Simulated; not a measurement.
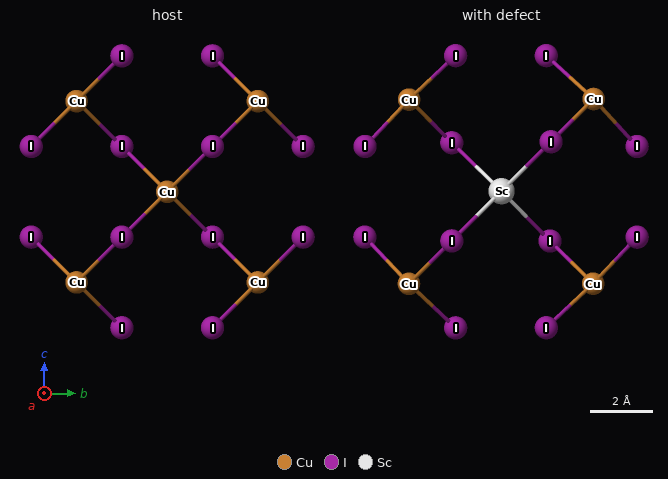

Left: perfect CuI. Right: the same region with one point defect, after relaxing the atoms in a supercell of 64 sites. A ball-and-stick model of the atoms within 5.4 Å of one point, in a slice 4.2 Å thick across the line of sight, seen along the a axis.

The calculation used an electronic-structure code, DFT, PBEsol, PAW, plane waves. Set-up: plane-wave cutoff 420 eV; k-point mesh 1 × 1 × 1; mesh shifted by (0.25, 0.25, 0.25); collinear spin. Fermi-Dirac smearing of 0.01 eV. The axes drawn are those of the host's conventional cell.

**Which defect is it?**

A copper atom is replaced by scandium.

The charge state of the cell is 0.

**How does the lattice respond?**

In the host the Cu atom has 4 I at 2.57 Å; the Sc atom ends with 4 I at 2.80 to 2.81 Å. Of the host's atoms, an iodine atom moves furthest from its site, by 0.26 Å. The cell's net moment is 1.97 μB.

Timing: the run behind this (64 atoms in its input, 2 SCF iterations) took 17 s on one NVIDIA GB200 GPU, with 8 threads of Arm Neoverse V2. The machine was shared, and the program was a development build.
